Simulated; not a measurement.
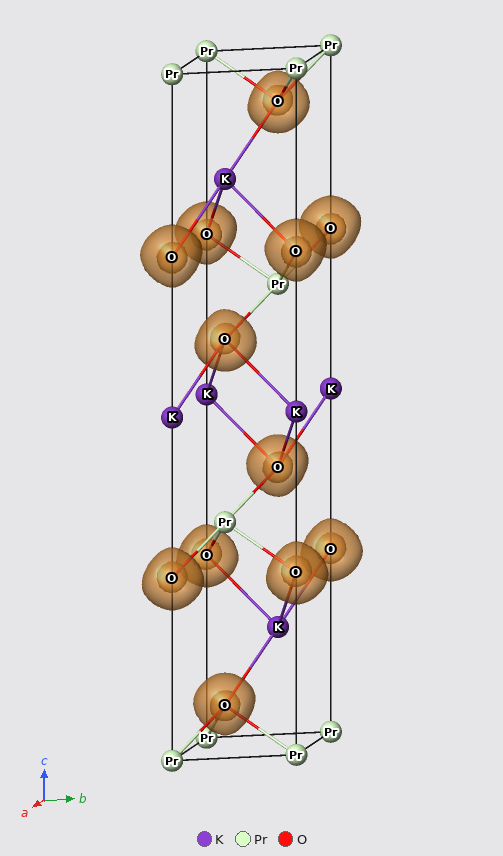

Figure. KPrO₂. Isosurface of the electron localisation function at 0.75 (orange), seen slightly off an axis. Core shells and regions of very low density are left out. Sticks mark near contacts.

Space group R-3m; a generated structure, not necessarily the stable one; built by placing these elements on a known structure type; computed pressure about 5 GPa in this cell; the SCF solution may not be the lowest one; no Hubbard U on the f states and no spin–orbit coupling; the program warned that an open shell was started evenly filled; spin-polarised.

Theory: the program Kohn-Sham DFT of a periodic cell, PBE, built-in PAW.

### What do the ELF domains correspond to?

The surface consists of six regions wrapped around O (the valence shell of each), counted in one cell of 12 atoms. Regions shared between cells count once. Profiles from the grid: Pr–O (2.38 Å): the ELF is about 0.20 at the midpoint: no localised pair shows between them. K–O (2.77 Å): the ELF is about 0.05 at the midpoint; no localised pair shows between them.

### Which magnetic arrangement did the calculation end in?

Parallel moments, as they must be, since the calculation's own cell holds one magnetic site; site moments Pr: +1.9 μB (×3) in one cell of 12 atoms.

Time and hardware: the PBE single point behind this (4 atoms in its input) took 39 s of wall time on 2 threads of Arm Neoverse N1, with a peak memory of 0.5 GiB. Command: `dft run input.yaml --threads 2 --pin off --max-ram 5120MiB --backend cpu --events-out ev --progress --plain --runs-dir out`. The host was shared, and the program was a development build.
